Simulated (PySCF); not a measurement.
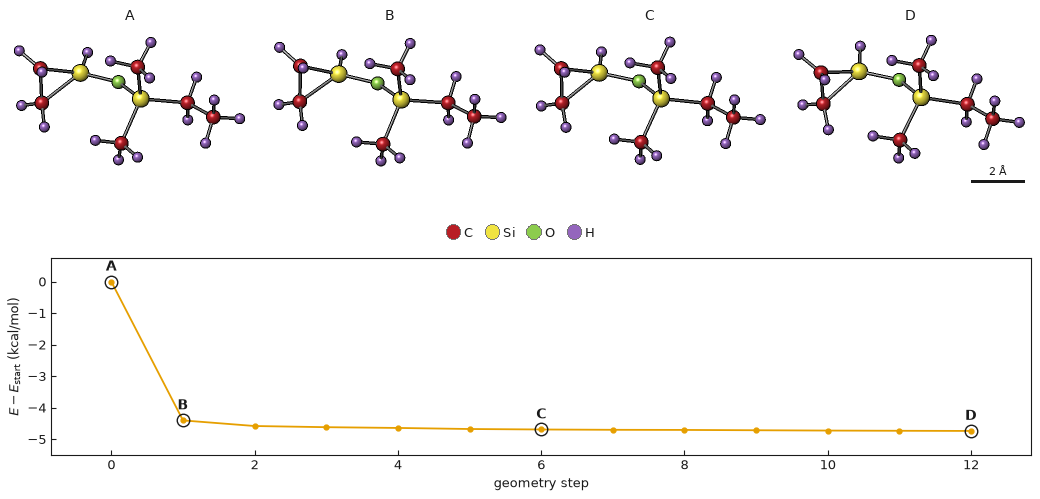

Frames of a relaxation of C$_{6}$H$_{16}$OSi$_{2}$, marked on the history of the run. A ball-and-stick model, seen from a free direction.

The start comes from GFN2-xTB.

Theory: PySCF, PBE0-D3(BJ)/def2-SVP geometry optimisation, gas phase. 

Describe the path.

An H atom moves most after the best rigid fit: 0.38 Å. Largest moves by element: H 0.38 Å, C 0.18 Å, O 0.11 Å, Si 0.08 Å. Among the contacts that change: O–Si 1.644 → 1.679 Å, H–Si 1.444 → 1.479 Å, C–Si 1.877 → 1.843 Å, C–Si 1.904 → 1.873 Å. Bond angles that change, for instance: Si–O–Si 147.7° → 141.9°, C–Si–H 125.7° → 120.3°, C–Si–H 125.6° → 120.6°. The energy falls by 4.74 kcal/mol in 12 geometry steps. The run took about 4 core-minutes on a shared host. From step 0 to 1: an H atom moves most (0.26 Å), energy −4.40 kcal/mol. From step 1 to 6: an H atom moves most (0.18 Å), energy −0.29 kcal/mol. From step 6 to 12: H atoms move most (0.29 Å), energy −0.05 kcal/mol.

```
step  E − E(0), kcal/mol
   0                0.00
   1               -4.40
   2               -4.58
   3               -4.62
   4               -4.64
   5               -4.67
   6               -4.69
   7               -4.70
   8               -4.70
   9               -4.71
  10               -4.72
  11               -4.73
  12               -4.74
```
